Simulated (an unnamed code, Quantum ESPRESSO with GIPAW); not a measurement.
# ³¹P MAS NMR of CaP₄O₁₁ glass, calculated

The model of phosphate glass has 32 atoms (Ca₂P₈O₂₂). It was melted and quenched by classical molecular dynamics and then relaxed with PBE. GIPAW shieldings (PBE, Quantum ESPRESSO) of its 8 P atoms became shifts by a line fitted to 6 measured values of crystals (zero: 85 % H₃PO₄ in water), with a scatter of 0.9 ppm. The spectrum is drawn for fast spinning at 14.1 T, each atom's line broadened by 4 ppm. The legend counts the atoms of each kind, Qⁿ having n bridging oxygens.

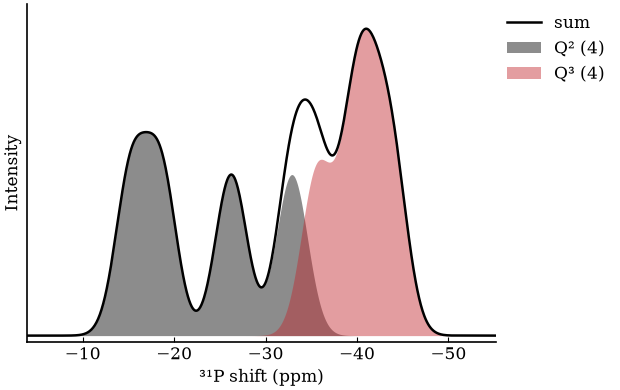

On average the isotropic shift is −23.2 ppm for Q² and −40.1 ppm for Q³. Each atom has its own shift. A real glass has so many that they merge into a smooth band; with 8 atoms single humps mean little. Real glasses cool far more slowly; the model shows how kinds of atom differ, and its counts of them shouldn't be taken over.

Wall times in the study that this comes from, which may hold more runs than are used here (PBE, CaP4O11, 32 atoms, k-mesh 2×2×2), on shared hosts:

| program | run | cutoff | hardware | wall time |
| --- | --- | --- | --- | --- |
| unnamed code | cell relaxation | 420 eV | 4 threads of Arm Neoverse V2 | 6 min |
| unnamed code | SCF and fields at the nuclei | 420 eV | 4 threads of Arm Neoverse V2 | 17 s |

Each time is that of one step. Some steps read the files of earlier runs, which need not all be listed here.

[This study's Quantum ESPRESSO runs used a patched development version (8.0dev).]
